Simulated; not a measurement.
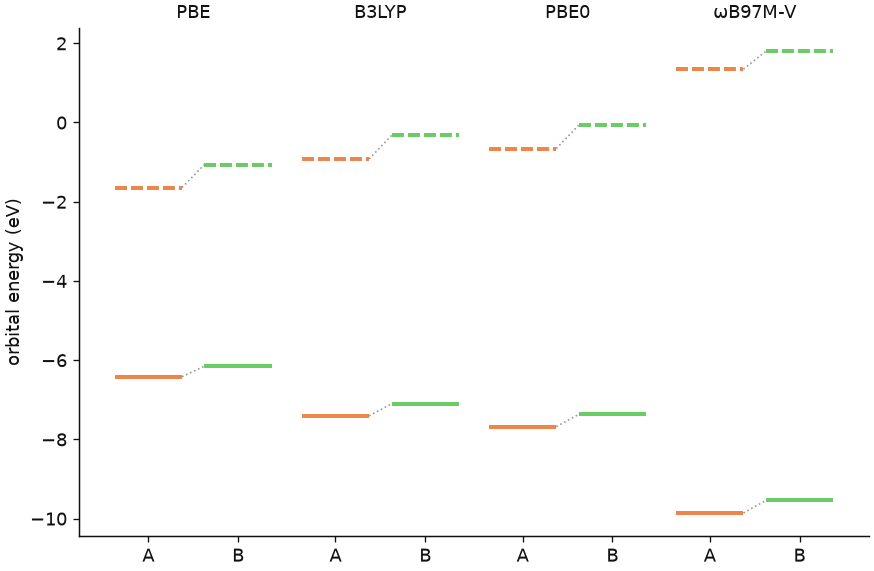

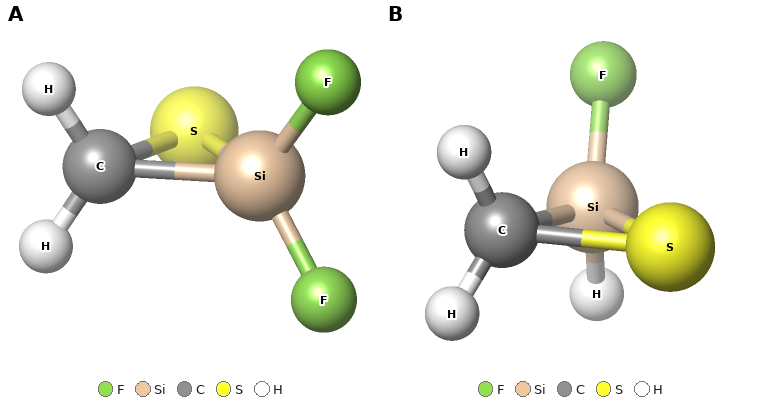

One change: A, CH₂F₂SSi (SMILES F[Si]1(F)CS1), becomes B, CH₃FSSi (SMILES F[Si@@H]1CS1). F on Si is replaced by H. HOMO (solid) and LUMO (dashed) computed in def2-TZVPP at PBE0-D4/def2-TZVP geometries, both minima by their frequencies, gas phase. Empty levels above zero depend strongly on the basis.

Question: What does the change do to HOMO and LUMO?

Answer: PBE: the HOMO rises by 0.27 eV, the LUMO rises by 0.58 eV, and the separation goes from 4.78 to 5.09 eV. B3LYP: the HOMO rises by 0.30 eV, the LUMO rises by 0.60 eV, and the separation goes from 6.49 to 6.78 eV. PBE0: the HOMO rises by 0.31 eV, the LUMO rises by 0.59 eV, and the separation goes from 7.02 to 7.30 eV. ωB97M-V: the HOMO rises by 0.32 eV, the LUMO rises by 0.45 eV, and the separation goes from 11.21 to 11.34 eV.

Question: Do the functionals agree on the effect?

Answer: They agree on the direction for both levels; the HOMO shift lies between 0.27 and 0.32 eV and the LUMO shift between 0.45 and 0.60 eV, while the separations themselves differ by up to 6.4 eV between functionals.
